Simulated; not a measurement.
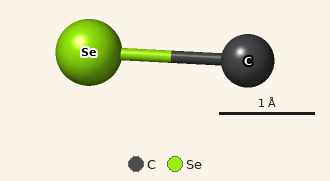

The structure as given in the input (ball-and-stick view, seen at an oblique angle).

**CSe: frequency calculation**

- system: CSe
- method: CCSD/cc-pVDZ, RHF

The geometry was optimised with CCSD/cc-pVDZ.

The input:
```yaml
crystal:
  periodic: [false, false, false]
  atoms:
    - {symbol: C, position_ang: [-0.000000, -0.000000, -0.017439]}
    - {symbol: Se, position_ang: [0.000000, 0.000000, 1.671699]}
basis:
  gaussian: {orbitals: cc-pVDZ}
phonons: {temperatures: {t_min: 298.15, t_max: 298.15, t_step: 1}}
scf: {omitted_lower_state_checks: [cluster_reference]}
correlation: {method: ccsd}
magnetization: {spin_polarized: false}
accuracy: high
```

Machine: 1 thread of Arm Neoverse V1, 24 GiB of memory available, shared host.

Launch command:
```bash
dft run run.yaml --threads 1 --pin off --max-ram 3480MiB --events-out events.jsonl --progress --plain --runs-dir runs
```

Log:
```
Functional definition: HF
  name "HF"
  exchange = exact_x
  correlation = 0
these checks for a lower state are left out or cut short: cluster_reference
790 factors; integrals over basis functions are off by at most 3.0e-9 eV
mean field evaluation 1: about -66329.5772 eV, gradient 7.3e0 eV
mean field evaluation 2: about -66329.7487 eV, gradient 8.2e0 eV
mean field evaluation 4: about -66330.0772 eV, gradient 2.5e0 eV
mean field evaluation 8: about -66330.1092 eV, gradient 8.7e-2 eV
mean field evaluation 16: about -66330.1092 eV, gradient 1.4e-8 eV
mean field -66330.10924217 eV, -2437.5865544869 hartree, gradient 1.4e-8 eV, S^2 0.000000; 0 other end points of the search recorded, 0 dependent functions left out; unrestricted orbitals would lower it
10 core orbitals not correlated: weight in the atoms' cores, before any rotation towards them, 1.000 or more for the frozen orbitals, at most 0.000 for the correlated occupied ones
reference -66330.10924217 eV, -2437.5865544869 hartree; 10, 10 occupied and 21, 21 virtual orbitals, 790 factors
second order -6.83312402 eV of doubles, -0.00000000 eV of singles
cycle   1  -6.68440783 eV  change    1.5e-1 eV  update   1.4e-1
cycle   2  -7.05985823 eV  change   -3.8e-1 eV  update   5.3e-2
cycle   3  -7.18062146 eV  change   -1.2e-1 eV  update   2.7e-2
cycle   4  -7.17406358 eV  change    6.6e-3 eV  update   7.3e-3
cycle   5  -7.17459518 eV  change   -5.3e-4 eV  update   2.5e-3
cycle   6  -7.17419027 eV  change    4.0e-4 eV  update   5.9e-4
cycle   7  -7.17406343 eV  change    1.3e-4 eV  update   1.3e-4
cycle   8  -7.17408548 eV  change   -2.2e-5 eV  update   4.1e-5
cycle   9  -7.17404976 eV  change    3.6e-5 eV  update   1.2e-5
cycle  10  -7.17405150 eV  change   -1.7e-6 eV  update   3.4e-6
cycle  11  -7.17405261 eV  change   -1.1e-6 eV  update   9.2e-7
cycle  12  -7.17405230 eV  change    3.0e-7 eV  update   2.5e-7
cycle  13  -7.17405246 eV  change   -1.5e-7 eV  update   9.0e-8
cycle  14  -7.17405247 eV  change   -1.5e-8 eV  update   3.7e-8
cycle  15  -7.17405152 eV  change    9.5e-7 eV  update   2.3e-7
cycle  16  -7.17405161 eV  change   -9.0e-8 eV  update   1.0e-7
cycle  17  -7.17405156 eV  change    5.4e-8 eV  update   3.3e-8
cycle  18  -7.17405156 eV  change   -2.6e-9 eV  update   1.4e-8
cycle  19  -7.17405157 eV  change   -1.3e-8 eV  update   5.1e-9
cycle  20  -7.17405157 eV  change    3.4e-9 eV  update   1.8e-9
cycle  21  -7.17405157 eV  change    1.4e-9 eV  update  5.3e-10
WARN: the results are in doubt because among natural orbitals full CI differs from the method by -0.166 eV
the calculation of the forces begins
these checks for a lower state are left out or cut short: starts, cluster_reference, orbital_swaps, neighbouring_geometries, increment
790 factors; integrals over basis functions are off by at most 3.0e-9 eV
mean field evaluation 32: about -66330.1092 eV, gradient 1.6e-8 eV
mean field -66330.10923944 eV, -2437.5865543865 hartree, gradient 1.6e-8 eV, S^2 0.000000; 0 other end points of the search recorded, 0 dependent functions left out; unrestricted orbitals would lower it
[... from here on the field's lines of each further geometry are left out, up to the last ...]
10 core orbitals not correlated: weight in the atoms' cores, before any rotation towards them, 1.000 or more for the frozen orbitals, at most 0.000 for the correlated occupied ones
reference -66330.10541287 eV, -2437.5864137629 hartree; 10, 10 occupied and 21, 21 virtual orbitals, 790 factors
second order -6.83733267 eV of doubles, -0.00000000 eV of singles
cycle   1  -6.68558945 eV  change    1.5e-1 eV  update   1.4e-1
cycle   2  -7.06295372 eV  change   -3.8e-1 eV  update   5.4e-2
cycle   3  -7.18435180 eV  change   -1.2e-1 eV  update   2.8e-2
cycle   4  -7.17776096 eV  change    6.6e-3 eV  update   7.4e-3
cycle   5  -7.17829580 eV  change   -5.3e-4 eV  update   2.5e-3
cycle   6  -7.17788256 eV  change    4.1e-4 eV  update   5.9e-4
cycle   7  -7.17775487 eV  change    1.3e-4 eV  update   1.3e-4
cycle   8  -7.17777760 eV  change   -2.3e-5 eV  update   4.2e-5
cycle   9  -7.17774123 eV  change    3.6e-5 eV  update   1.3e-5
cycle  10  -7.17774303 eV  change   -1.8e-6 eV  update   3.4e-6
cycle  11  -7.17774388 eV  change   -8.5e-7 eV  update   9.5e-7
cycle  12  -7.17774374 eV  change    1.4e-7 eV  update   2.4e-7
cycle  13  -7.17774377 eV  change   -3.6e-8 eV  update   9.4e-8
cycle  14  -7.17774367 eV  change    1.1e-7 eV  update   4.9e-8
cycle  15  -7.17774269 eV  change    9.8e-7 eV  update   2.4e-7
cycle  16  -7.17774275 eV  change   -6.4e-8 eV  update   1.1e-7
cycle  17  -7.17774264 eV  change    1.1e-7 eV  update   3.6e-8
cycle  18  -7.17774265 eV  change   -1.2e-8 eV  update   1.1e-8
cycle  19  -7.17774265 eV  change   -1.2e-9 eV  update   4.0e-9
cycle  20  -7.17774265 eV  change    2.2e-9 eV  update   1.6e-9
cycle  21  -7.17774265 eV  change    1.1e-9 eV  update  7.4e-10
the calculation of the forces begins
these checks for a lower state are left out or cut short: starts, cluster_reference, orbital_swaps, neighbouring_geometries, increment
790 factors; integrals over basis functions are off by at most 3.0e-9 eV
mean field -66330.11279057 eV, -2437.5866848881 hartree, gradient 1.6e-8 eV, S^2 0.000000; 0 other end points of the search recorded, 0 dependent functions left out; unrestricted orbitals would lower it
10 core orbitals not correlated: weight in the atoms' cores, before any rotation towards them, 1.000 or more for the frozen orbitals, at most 0.000 for the correlated occupied ones
reference -66330.11279057 eV, -2437.5866848881 hartree; 10, 10 occupied and 21, 21 virtual orbitals, 790 factors
second order -6.82892009 eV of doubles, -0.00000000 eV of singles
cycle   1  -6.68321165 eV  change    1.5e-1 eV  update   1.4e-1
cycle   2  -7.05676326 eV  change   -3.7e-1 eV  update   5.3e-2
cycle   3  -7.17689631 eV  change   -1.2e-1 eV  update   2.7e-2
cycle   4  -7.17036904 eV  change    6.5e-3 eV  update   7.2e-3
cycle   5  -7.17089827 eV  change   -5.3e-4 eV  update   2.5e-3
cycle   6  -7.17050031 eV  change    4.0e-4 eV  update   5.8e-4
cycle   7  -7.17037552 eV  change    1.2e-4 eV  update   1.3e-4
cycle   8  -7.17039762 eV  change   -2.2e-5 eV  update   4.1e-5
cycle   9  -7.17036229 eV  change    3.5e-5 eV  update   1.2e-5
cycle  10  -7.17036420 eV  change   -1.9e-6 eV  update   3.4e-6
cycle  11  -7.17036464 eV  change   -4.5e-7 eV  update   9.4e-7
cycle  12  -7.17036474 eV  change   -1.0e-7 eV  update   2.4e-7
cycle  13  -7.17036491 eV  change   -1.7e-7 eV  update   1.0e-7
cycle  14  -7.17036489 eV  change    2.0e-8 eV  update   3.6e-8
cycle  15  -7.17036373 eV  change    1.2e-6 eV  update   1.9e-7
cycle  16  -7.17036366 eV  change    6.6e-8 eV  update   7.3e-8
cycle  17  -7.17036358 eV  change    8.1e-8 eV  update   1.9e-8
cycle  18  -7.17036358 eV  change    3.9e-9 eV  update   7.1e-9
cycle  19  -7.17036358 eV  change   -2.6e-9 eV  update   2.7e-9
cycle  20  -7.17036358 eV  change  -7.5e-11 eV  update   1.2e-9
the calculation of the forces begins
Total energy: -66337.28329374 eV, -2437.8501960193 hartree
Atom 0 at    -0.000000    -0.000000    -0.017439 Å, force    -0.000000    -0.000000    -0.000040 eV/Å
Atom 1 at     0.000000     0.000000     1.671699 Å, force     0.000000     0.000000     0.000040 eV/Å
Dipole moment:     0.000000    -0.000000     0.429613 e Å
Vibrations: 1076.75 cm⁻¹, zero-point energy 0.066750 eV
In doubt: among natural orbitals full CI differs from the method by -0.166 eV
Checks for a lower state left out: cluster_reference
```

Results in brief:

- outcome: converged
- total energy: −2437.850196 hartree
- SCF energy: −2437.586554 hartree
- MP2 energy: −2437.837667 hartree
- CCSD energy: −2437.850196 hartree
- correlation energy: −0.263642 hartree
- basis functions: 41
- largest force: 0.000 eV/Å
- T1 diagnostic: 0.023
- SCF solution under orbital rotations: stable within restricted orbitals
- zero-point energy: 0.002453 hartree
- wavenumbers, lowest and highest: 1077 cm⁻¹
- wall time: 42 s
- peak memory: 0.13 GiB
